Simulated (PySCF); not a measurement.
# Spin–spin coupling calculation, with input and output: CH5NO2Si

The run: spin–spin coupling calculation of CH5NO2Si, SMILES NC(=O)[SiH2]O. Method and program: PBE0/3-21G indirect spin-spin coupling, non-relativistic, gas phase (PySCF 2.14.0).

The geometry comes from this level: GFN2-xTB.

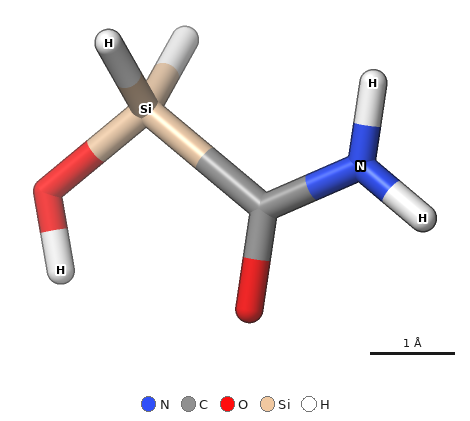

Fig. 1: The structure as given in the input (stick view, seen at a tilt).

Results in brief:

| quantity | value |
| --- | --- |
| outcome | converged |
| total energy | −532.544120 hartree |
| HOMO | −6.78 eV |
| LUMO | 0.62 eV |
| dipole moment | 3.67 D |
| hardware | 1 CPU thread, shared host |
| wall time | 5.4 s |
| peak memory | 0.35 GiB |

Settings chosen away from the usual ones: PBE0/3-21G.

The input:
```
{"job": {"kind": "j", "xc": "PBE0", "basis": "3-21G"}, "charge": 0, "multiplicity": 1}
N      1.749418     0.087452     0.306156
C      0.653615     0.001254    -0.474955
O      0.743634    -0.067298    -1.692002
Si    -1.095019    -0.015652     0.317531
O     -2.111063    -0.126448    -0.933809
H      1.676612     0.144061     1.304794
H      2.667035     0.096110    -0.114838
H     -1.320064     1.235343     1.038121
H     -1.231824    -1.186488     1.180760
H     -1.723461    -0.163680    -1.810467
```

The first line tells a small driver script what to run in PySCF; the rest is the geometry in Å.

Launch command:
```bash
OMP_NUM_THREADS=1 python <driver script> task.json out
```

Output:
```
coarse grid: 9048 points
cycle   1  E = -532.2994579310  dE =  5.746e-01  |g| = 1.012e+00  |ddm| = 3.054e+00
cycle   2  E = -531.4464151262  dE =  8.530e-01  |g| = 2.250e+00  |ddm| = 3.634e+00
cycle   3  E = -532.4850022884  dE = -1.039e+00  |g| = 3.107e-01  |ddm| = 2.910e+00
cycle   4  E = -532.5016624488  dE = -1.666e-02  |g| = 1.316e-01  |ddm| = 3.959e-01
cycle   5  E = -532.5048061771  dE = -3.144e-03  |g| = 1.721e-02  |ddm| = 1.252e-01
cycle   6  E = -532.5048730526  dE = -6.688e-05  |g| = 5.521e-03  |ddm| = 2.238e-02
cycle   7  E = -532.5048807171  dE = -7.664e-06  |g| = 1.032e-03  |ddm| = 8.530e-03
final grid: 83408 points
cycle   8  E = -532.5441054902  dE = -8.171e-06  |g| = 8.664e-03  |ddm| = 1.319e-02
cycle   9  E = -532.5440564815  dE =  4.901e-05  |g| = 1.798e-02  |ddm| = 2.407e-02
cycle  10  E = -532.5441199754  dE = -6.349e-05  |g| = 1.327e-03  |ddm| = 1.747e-02
cycle  11  E = -532.5441203163  dE = -3.409e-07  |g| = 2.032e-04  |ddm| = 1.398e-03
cycle  12  E = -532.5441203236  dE = -7.315e-09  |g| = 8.148e-05  |ddm| = 2.864e-04
cycle  13  E = -532.5441203249  dE = -1.255e-09  |g| = 1.740e-05  |ddm| = 9.313e-05
cycle  14  E = -532.5441203249  dE = -6.969e-11  |g| = 5.435e-06  |ddm| = 2.452e-05
```

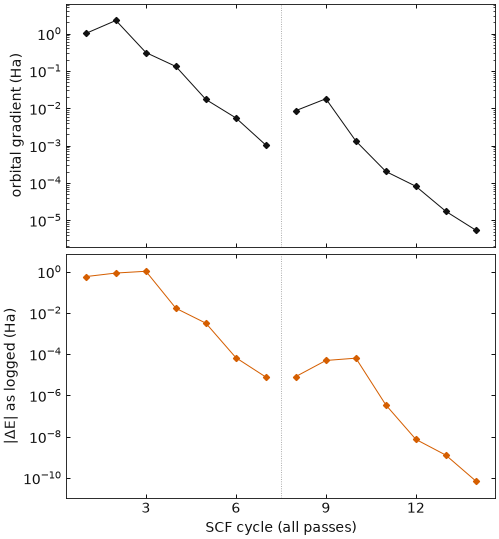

Fig. 2: Convergence of the self-consistent field: orbital gradient and size of the energy change against the SCF cycle. The dotted line marks the change from a coarse to the final integration grid. The first 7 cycles use a coarse grid, the final grid takes over at cycle 8, and the field converges after 14 cycles in all.

```
converged SCF energy = -532.5441203249

Indirect spin-spin couplings (Hz)
  i      j    bonds     total        FC       PSO       DSO        SD
  0 N    1 C    1     -5.729    -8.255     2.503    -0.122     0.144
  0 N    2 O    2      2.038     3.695    -2.540    -0.015     0.898
  0 N    3 Si   2      9.390     9.334     0.087    -0.002    -0.029
  0 N    4 O    3     -0.363    -0.402     0.039    -0.020     0.020
  0 N    5 H    1    -63.396   -60.872    -2.150    -0.414     0.040
  0 N    6 H    1    -62.955   -60.672    -1.961    -0.406     0.084
  0 N    7 H    3      0.498     0.468    -0.008     0.027     0.011
  0 N    8 H    3      0.498     0.468    -0.008     0.027     0.011
  1 C    2 O    1     27.557    15.983    11.727    -0.153         -
  1 C    3 Si   1    -43.814   -43.108     0.485    -0.153    -1.037
  1 C    4 O    2     -1.170    -1.187     0.021    -0.004         -
  1 C    5 H    2      2.630     4.077    -1.002    -0.445         -
  1 C    6 H    2     -3.336    -1.909    -0.954    -0.473         -
  1 C    7 H    2      3.966     4.023    -0.049    -0.008         -
  1 C    8 H    2      3.963     4.020    -0.049    -0.008         -
  1 C    9 H    3      2.775     2.780    -0.248     0.243         -
  2 O    3 Si   2      2.848     1.402     0.481    -0.010     0.976
  2 O    5 H    3      1.259    -0.604     1.436     0.427         -
  2 O    6 H    3      2.135     0.247     1.834     0.054         -
  2 O    7 H    3     -0.362    -0.568     0.017     0.190         -
  2 O    8 H    3     -0.362    -0.568     0.017     0.189         -
  3 Si   4 O    1    -18.066   -12.879    -5.557     0.050     0.320
  3 Si   5 H    3     -0.203    -0.123    -0.054    -0.076     0.050
  3 Si   6 H    3     -6.621    -6.771    -0.116     0.361    -0.094
  3 Si   7 H    1   -126.213  -126.950     1.371    -0.400    -0.234
  3 Si   8 H    1   -126.188  -126.925     1.371    -0.400    -0.234
  3 Si   9 H    2     -0.092    -0.956     0.509     0.477    -0.122
  4 O    6 H    4      0.491     0.335    -0.055     0.212         -
  4 O    7 H    2     -8.709    -8.866    -0.030     0.186         -
  4 O    8 H    2     -8.716    -8.872    -0.030     0.186         -
  4 O    9 H    1    -56.108   -46.212    -9.156    -0.740         -
  5 H    6 H    2     -2.422     0.314     2.709    -5.445         -
  5 H    7 H    4      0.234    -0.119    -0.184     0.537         -
  5 H    8 H    4      0.233    -0.120    -0.184     0.536         -
  5 H    9 H    5     -1.093    -0.061     0.398    -1.430         -
  6 H    7 H    4     -1.467    -0.440     0.447    -1.474         -
  6 H    8 H    4     -1.467    -0.440     0.447    -1.474         -
  6 H    9 H    5     -0.773    -0.019     0.380    -1.133         -
  7 H    8 H    2      9.663    11.522     0.146    -2.005         -
  7 H    9 H    3      0.234     2.504     0.524    -2.795         -
  8 H    9 H    3      0.241     2.512     0.525    -2.796         -
```

Hardware: one thread of Intel Xeon Platinum 8488C. The machine was shared with other jobs.
